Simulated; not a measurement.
# Amorphous silicon: pair distribution functions

Amorphous silicon at 2.22 g/cm³. 80 atoms were melted at 2500 K with the modified Tersoff potential of Kumagai and co-workers (2007) and cooled to 300 K at 10 K/ps, then annealed at 800 K for 20 ps. After that the atoms were relaxed with PBE in the fixed cell. The density is an input, not a result. g(r) compares the number of pairs at each distance with that of a uniform spread of atoms, here smoothed by 0.07 Å.

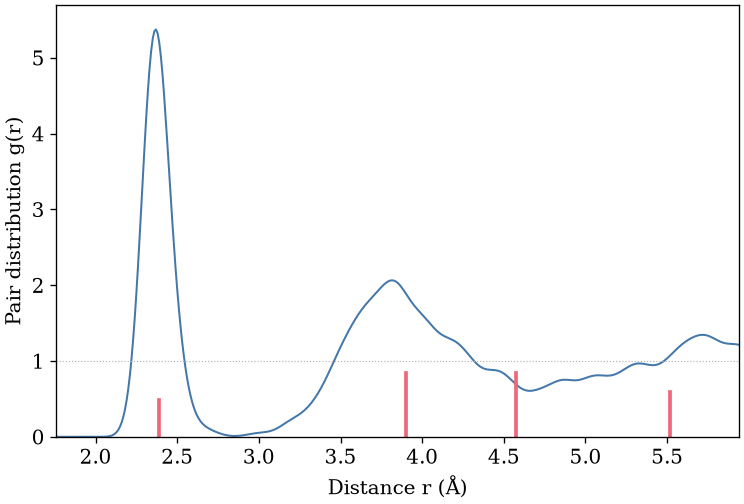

The Si–Si bonds average 2.39 Å, with a spread of 0.07 Å. Any cutoff between 2.71 and 2.98 Å counts the same neighbours: 4.03 for each Si atom on average. Bars mark the neighbour shells that the diamond structure has at this density, taller where they hold more atoms. The second peak, at 3.8 Å, stands near the second shell but is broad; the third shell, at 4.6 Å, has no peak of its own. The curves end at 5.9 Å, half the width of the periodic box.

Values given without a source come from calculations.

Cost of the run (relaxation of atoms, PBE, Si, 80 atoms, k-mesh 1×1×1, cutoff 420 eV): 6.5 min of wall time on 4 threads of Intel Xeon at 2.50GHz (Skylake/Cascade Lake), shared host.
